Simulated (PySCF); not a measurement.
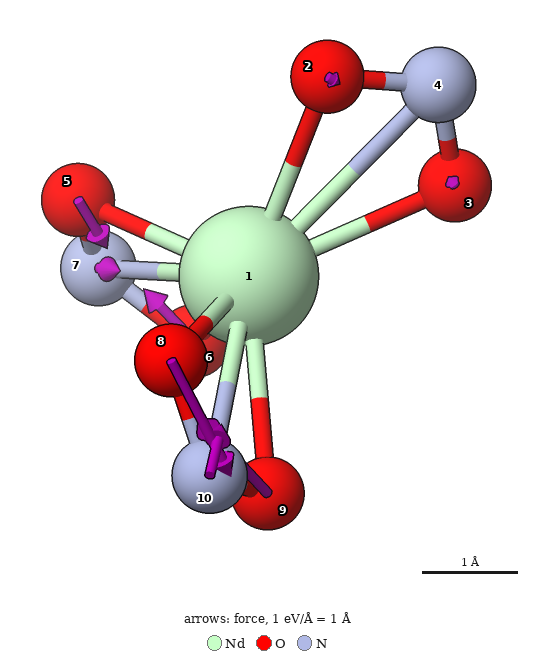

Starting geometry of NdN₃O₆ with the computed forces as purple arrows. Style: ball-and-stick. Shown from a free direction.

The start is a saddle point found before, displaced along its imaginary mode.

All numbers below come from RKS r2SCAN, Nd lcecp-1-SVP with ECP49, O def2-SVP, N def2-SVP; non-relativistic Hamiltonian with scalar-relativistic core potentials; density fitting in PySCF. 

### Is this structure relaxed? If not, where do the atoms go?

It isn't relaxed: the largest force vector, on O9, is 1.60 eV/Å. The final displacements have little in common with the starting forces (cosine between the two patterns 0.25). Over 10 geometry steps the energy falls by 0.060 eV. Largest force component: 1.5 eV/Å at the start, 0.013 eV/Å at the end. The largest moves after the best rigid fit, 0.17 Å, are those of O8 and O9. By element the largest moves are O 0.17 Å, N 0.04 Å, Nd 0.02 Å. Near-neighbour distances that change, for instance: O8–N10 1.291 → 1.264 Å, Nd1–O9 2.431 → 2.412 Å, Nd1–O2 2.447 → 2.429 Å, Nd1–O6 2.444 → 2.427 Å. The run took 3.4 min on 4 threads of AMD EPYC 7571, with other jobs on the host, peak memory 2.6 GiB.
